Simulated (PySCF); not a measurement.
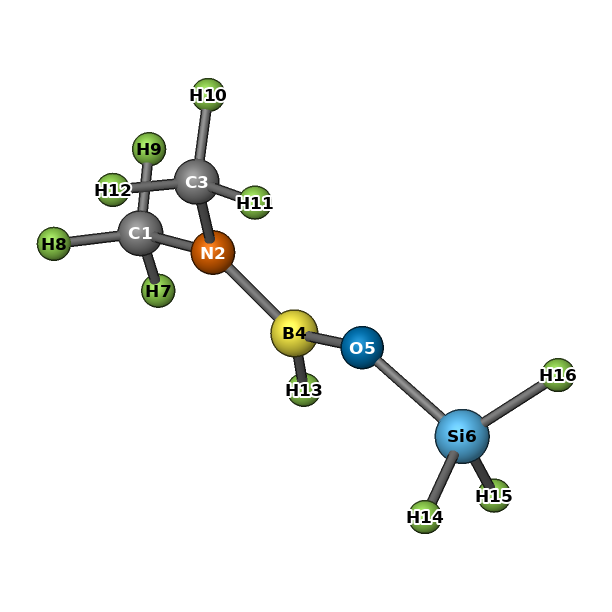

The questions are on isotropic NMR shieldings of the H atoms. The computed structure is the end point of a PBE0-D3(BJ)/def2-SVP optimisation. No frequency run is at hand to confirm it as a minimum. Properties computed with GIAO PBE0/pcSseg-1 NMR shielding, non-relativistic, IEF-PCM cyclohexane (PySCF 2.14.0).

List the isotropic NMR shieldings of the H atoms.

```csv
atom,σ (ppm)
H7,28.10
H8,28.77
H9,28.75
H10,29.09
H11,27.45
H12,29.09
H13,27.06
H14,26.33
H15,26.18
H16,26.32
```

The PBE0/pcSseg-1 NMR shielding run behind this (16 atoms in its input) took 19 s on one thread of Arm Neoverse V2, with a peak memory of 0.94 GiB. The host was shared with other jobs, which can slow a run.
